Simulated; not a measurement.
# CH5AlSSi: two torsions, part 2 of 2

How does the energy of CH5AlSSi, SMILES C=[SiH][AlH][SH] change over two coordinates at once? A grid of runs gives the map.

RKS BHLYP-D4/def2-SVP.

## 6. Point (−72°, −144°)

Contents of input.yaml:

```yaml
crystal:
  periodic: [false, false, false]
  atoms:
    - { symbol: C, position_ang: [-0.455702, 1.233026, -1.590072] }
    - { symbol: Si, position_ang: [0.893519, 0.555489, -0.778243] }
    - { symbol: Al, position_ang: [0.515284, -0.874211, 1.118468] }
    - { symbol: S, position_ang: [-0.16682, 0.177983, 2.903823] }
    - { symbol: H, position_ang: [-1.472218, 1.028381, -1.26416] }
    - { symbol: H, position_ang: [-0.377278, 1.888353, -2.453619] }
    - { symbol: H, position_ang: [2.244871, 0.884256, -1.285622] }
    - { symbol: H, position_ang: [0.713317, -2.431302, 1.164284] }
    - { symbol: H, position_ang: [0.501081, -0.591921, 3.777238] }
basis:
  gaussian: { orbitals: def2-SVP }
hamiltonian:
  xc: { name: BHLYP }
  dispersion: d4
output:
  forces: true
```

Run with:

```sh
> dft run input.yaml --threads 1 --pin off --max-ram 2560MiB --backend cpu --events-out ev --progress --plain --runs-dir out
```

Standard output:

```text
Warning: RAYON_NUM_THREADS=1 ignored (pool sized by the plan → 1); use --threads N
Engine: dft, aarch64-unknown-linux-gnu
Functional definition: BHLYP
  parameter a = 0.5
  exchange = (1 - a)*b88_x + a*exact_x
  correlation = lyp_c
895 factors; integrals over basis functions are off by at most 1.0e-3 eV
mean field evaluation 1: about -26412.2758 eV, gradient 4.5e1 eV
mean field evaluation 2: about -26405.8293 eV, gradient 6.0e1 eV
mean field evaluation 4: about -26418.0929 eV, gradient 2.0e0 eV
mean field evaluation 8: about -26418.2586 eV, gradient 2.3e-1 eV
mean field evaluation 16: about -26418.2589 eV, gradient 4.6e-5 eV
mean field -26418.25885829 eV, -970.8531061030 hartree, gradient 4.6e-5 eV, S^2 0.000000; 0 other end points of the search recorded, 0 dependent functions left out
the calculation of the forces begins
reference -26418.25904694 eV, -970.8531130361 hartree; 27, 27 occupied and 66, 66 virtual orbitals, 895 factors
Total energy: -26418.57224658 eV, -970.8646229104 hartree
Atom 0 at    -0.455702     1.233026    -1.590072 Å, force     0.110897    -0.028341     0.023691 eV/Å
Atom 1 at     0.893519     0.555489    -0.778243 Å, force    -0.247534     0.094916    -0.265961 eV/Å
Atom 2 at     0.515284    -0.874211     1.118468 Å, force     0.084345    -0.085174     0.041293 eV/Å
Atom 3 at    -0.166820     0.177983     2.903823 Å, force     0.115627     0.207195     0.131092 eV/Å
Atom 4 at    -1.472218     1.028381    -1.264160 Å, force    -0.006376     0.016637    -0.016737 eV/Å
Atom 5 at    -0.377278     1.888353    -2.453619 Å, force    -0.002269     0.009765     0.014106 eV/Å
Atom 6 at     2.244871     0.884256    -1.285622 Å, force     0.027997    -0.039012     0.014663 eV/Å
Atom 7 at     0.713317    -2.431302     1.164284 Å, force     0.104447     0.007024     0.031094 eV/Å
Atom 8 at     0.501081    -0.591921     3.777238 Å, force    -0.187134    -0.183010     0.026759 eV/Å
Dipole moment:     0.227230    -0.261883     0.108600 e Å
```

It took 3.5 s on 1 thread of Arm Neoverse V2, shared host; peak memory 0.17 GiB.

That is 0.225 eV from the zero.

## 7. All points together

93 points were computed, 7 more follow by symmetry. Energies in eV, from the relaxed molecule at the same level:

```tsv
dihedral Si2–Al3–S4–H9 (°) ↓, dihedral C1–Si2–Al3–S4 (°) →	−180	−144	−108	−72	−36	0	36	72	108	144
144	0.102	0.147	0.213	0.201	0.113	0.089	0.160	0.225	0.212	0.140
108	0.283	0.331	0.413	0.411	0.307	0.248	0.337	0.433	0.419	0.331
72	0.290	0.334	0.412	0.421	0.336	0.254	0.311	0.421	0.425	0.341
36	0.117	0.156	0.219	0.214	0.151	0.090	0.119	0.216	0.230	0.161
0	0.016	0.056	0.117	0.100	0.020	0.001	0.020	0.100	0.117	0.056
−36	0.117	0.161	0.230	0.216	0.119	0.090	0.151	0.214	0.219	0.156
−72	0.290	0.341	0.425	0.421	0.311	0.254	0.336	0.421	0.413	0.334
−108	0.283	0.331	0.419	0.433	0.337	0.248	0.307	0.411	0.413	0.332
−144	0.102	0.140	0.212	0.225	0.160	0.089	0.113	0.201	0.214	0.147
−180	0.001	0.038	0.098	0.094	0.031	0.000	0.030	0.094	0.098	0.038
```

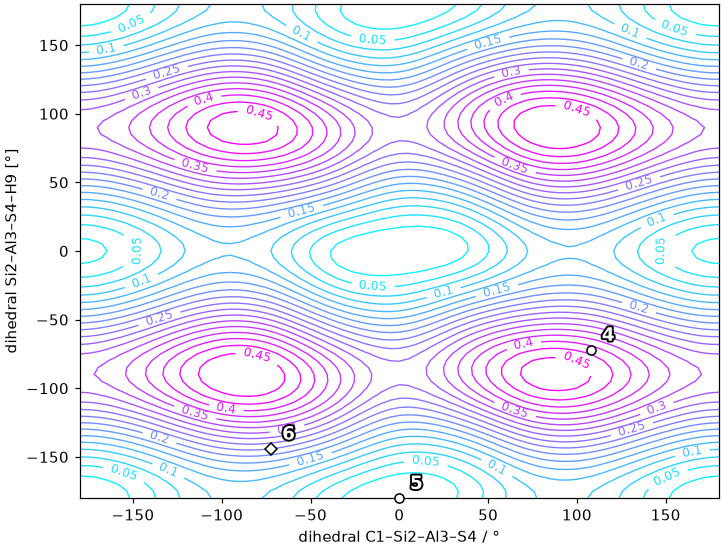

The map; numbers mark the steps of this session that print a point's run. In the figure: contour lines labelled in eV.

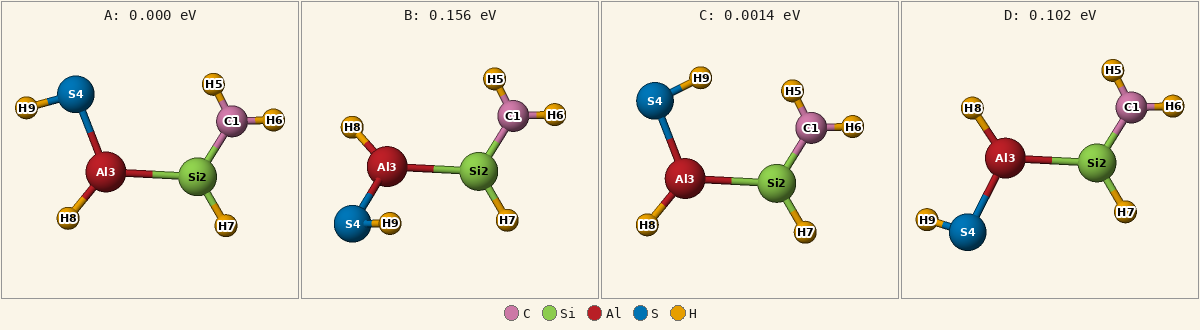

Structures on the grid, at one scale: A at (0°, −180°); B at (−144°, 36°); C at (0°, 0°); D at (−180°, −144°).

The dipole moment (D) at each point:

```
dihedral Si2–Al3–S4–H9 (°) ↓, dihedral C1–Si2–Al3–S4 (°) →  −180  −144  −108   −72   −36     0    36    72   108   144
                                                       144  1.08  1.07  1.25  1.36  1.36  1.42  1.60  1.75  1.57  1.26
                                                       108  1.03  0.86  0.92  1.11  1.20  1.29  1.49  1.72  1.58  1.24
                                                        72  0.92  0.68  0.53  0.77  1.00  1.13  1.25  1.42  1.37  1.09
                                                        36  0.73  0.55  0.36  0.55  0.81  0.95  0.99  1.03  0.98  0.82
                                                         0  0.64  0.60  0.62  0.72  0.84  0.89  0.84  0.72  0.62  0.60
                                                       −36  0.73  0.82  0.98  1.03  0.99  0.95  0.81  0.55  0.36  0.55
                                                       −72  0.92  1.09  1.37  1.42  1.25  1.13  1.00  0.77  0.53  0.68
                                                      −108  1.03  1.24  1.58  1.72  1.49  1.29  1.20  1.11  0.92  0.86
                                                      −144  1.08  1.26  1.57  1.75  1.60  1.42  1.36  1.36  1.25  1.07
                                                      −180  1.12  1.21  1.45  1.58  1.53  1.48  1.53  1.58  1.45  1.21
```

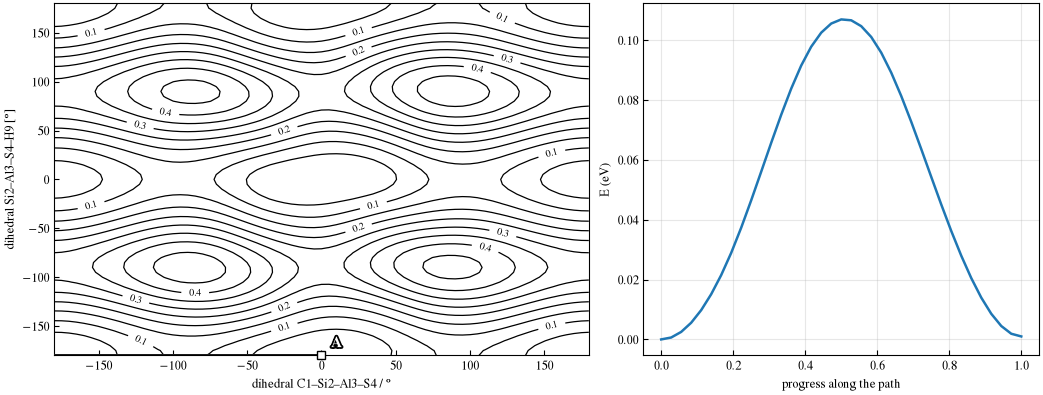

The easiest path on the interpolated surface, from A. The picture shows contour lines labelled in eV, a line along the lowest path, the energy along the path at the right. Between grid points the surface is interpolated.

## 8. Results

The summary covers parts 1 to 2.

```
               quantity                                                                  value
           lowest point                                                  (0°, −180°), 0.000 eV
 highest computed point                               (−72°, −108°), 0.433 eV above the lowest
      dipole moment (D)  0.36 at (−108°, 36°) to 1.75 at (72°, 144°); 1.48 at the lowest point
time for the whole task                                       9.6 min on 1 thread, shared host
```

The lowest computed point is at (0°, −180°), 0.000 eV from the relaxed molecule at the same level; the map holds 3 wells of about this depth. There is a further well near (−180°, 0°) (0.016 eV above the lowest at that grid point). The highest computed point, (−72°, −108°), lies 0.433 eV above the lowest. On the interpolated surface the easiest way out of the lowest well to the well at (−180°, −180°) passes a barrier of about 0.11 eV. Round the minimum the valley is somewhat tilted: raising dihedral C1–Si2–Al3–S4 shifts the best value of dihedral Si2–Al3–S4–H9 upwards (coupling k₁₂/√(k₁₁k₂₂) about −0.4).
